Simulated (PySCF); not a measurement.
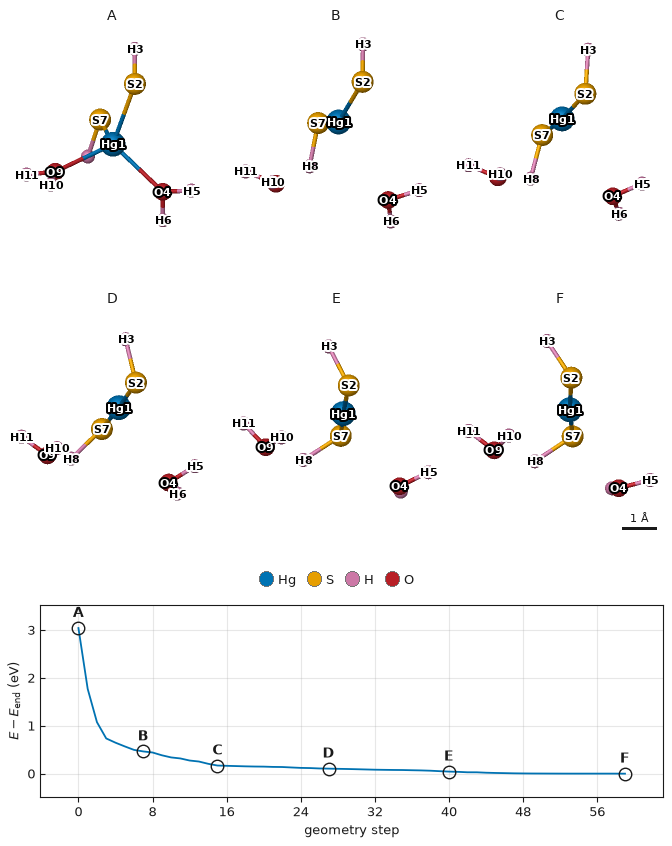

Frames of a relaxation of HgH$_{6}$S$_{2}$O$_{2}$, marked on the history of the run. Style: ball-and-stick. Shown face on.

These are results of RKS TPSS, Hg def2-SVP with ECP60, S def2-SVP, H def2-SVP, O def2-SVP; non-relativistic Hamiltonian with scalar-relativistic core potentials; density fitting in PySCF 2.14.0, not measurements. 

Describe the path.

Answer. The relaxation stopped without meeting its thresholds, so the last structure isn't shown to be converged. The largest move after the best rigid fit is that of H3, 1.47 Å. Largest moves by element: H 1.47 Å, S 1.34 Å, Hg 0.71 Å, O 0.47 Å. Some distances before and after: Hg1–O9 2.060 → 2.836 Å, Hg1–O4 2.060 → 2.782 Å, Hg1–S2 2.337 → 2.406 Å, S2–H3 1.341 → 1.358 Å. Bonds break, among them: Hg1–O4 (2.06 → 2.78 Å), Hg1–O9 (2.06 → 2.84 Å). Among the angles between lasting bonds that change: S2–Hg1–S7 109.5° → 174.8°, Hg1–S7–H8 104.2° → 93.0°, Hg1–S2–H3 104.2° → 94.8°. Over 59 geometry steps the energy falls by 3.042 eV. The largest force component goes from 3.8 to 0.054 eV/Å. The run took 8.9 min on 2 threads of Arm Neoverse V1, with other jobs on the host, peak memory 1.6 GiB. From step 0 to 7: Hg1 moves most (0.75 Å), energy −2.577 eV. From step 7 to 15: H8 moves most (0.52 Å), energy −0.294 eV. From step 15 to 27: H3 moves most (0.50 Å), energy −0.065 eV. From step 27 to 40: H3 moves most (0.63 Å), energy −0.062 eV. From step 40 to 59: H6 moves most (0.40 Å), energy −0.044 eV.

```json
{"step": "0", "E − E(0), eV": "0.0000", "largest force component, eV/Å": "3.7935"}
{"step": "1", "E − E(0), eV": "-1.2711", "largest force component, eV/Å": "2.4196"}
{"step": "2", "E − E(0), eV": "-1.9661", "largest force component, eV/Å": "1.6161"}
{"step": "3", "E − E(0), eV": "-2.3059", "largest force component, eV/Å": "1.1922"}
{"step": "4", "E − E(0), eV": "-2.3945", "largest force component, eV/Å": "0.7972"}
{"step": "5", "E − E(0), eV": "-2.4720", "largest force component, eV/Å": "0.6312"}
{"step": "6", "E − E(0), eV": "-2.5452", "largest force component, eV/Å": "1.1559"}
{"step": "7", "E − E(0), eV": "-2.5773", "largest force component, eV/Å": "1.8042"}
{"step": "8", "E − E(0), eV": "-2.5994", "largest force component, eV/Å": "2.3598"}
{"step": "9", "E − E(0), eV": "-2.6573", "largest force component, eV/Å": "1.5551"}
{"step": "10", "E − E(0), eV": "-2.7021", "largest force component, eV/Å": "1.0240"}
{"step": "13", "E − E(0), eV": "-2.7879", "largest force component, eV/Å": "0.3046"}
{"step": "15", "E − E(0), eV": "-2.8715", "largest force component, eV/Å": "0.3571"}
{"step": "18", "E − E(0), eV": "-2.8886", "largest force component, eV/Å": "0.1253"}
{"step": "20", "E − E(0), eV": "-2.8944", "largest force component, eV/Å": "0.3696"}
{"step": "23", "E − E(0), eV": "-2.9122", "largest force component, eV/Å": "0.2458"}
{"step": "25", "E − E(0), eV": "-2.9245", "largest force component, eV/Å": "0.4801"}
{"step": "28", "E − E(0), eV": "-2.9404", "largest force component, eV/Å": "0.2193"}
{"step": "31", "E − E(0), eV": "-2.9537", "largest force component, eV/Å": "0.3156"}
{"step": "33", "E − E(0), eV": "-2.9616", "largest force component, eV/Å": "0.2238"}
{"step": "36", "E − E(0), eV": "-2.9699", "largest force component, eV/Å": "0.1413"}
{"step": "38", "E − E(0), eV": "-2.9798", "largest force component, eV/Å": "0.0866"}
{"step": "41", "E − E(0), eV": "-3.0040", "largest force component, eV/Å": "0.2802"}
{"step": "44", "E − E(0), eV": "-3.0217", "largest force component, eV/Å": "0.1514"}
{"step": "46", "E − E(0), eV": "-3.0306", "largest force component, eV/Å": "0.3424"}
{"step": "49", "E − E(0), eV": "-3.0383", "largest force component, eV/Å": "0.1402"}
{"step": "51", "E − E(0), eV": "-3.0397", "largest force component, eV/Å": "0.1278"}
{"step": "54", "E − E(0), eV": "-3.0407", "largest force component, eV/Å": "0.0603"}
{"step": "56", "E − E(0), eV": "-3.0405", "largest force component, eV/Å": "0.0592"}
{"step": "59", "E − E(0), eV": "-3.0417", "largest force component, eV/Å": "0.0544"}
```
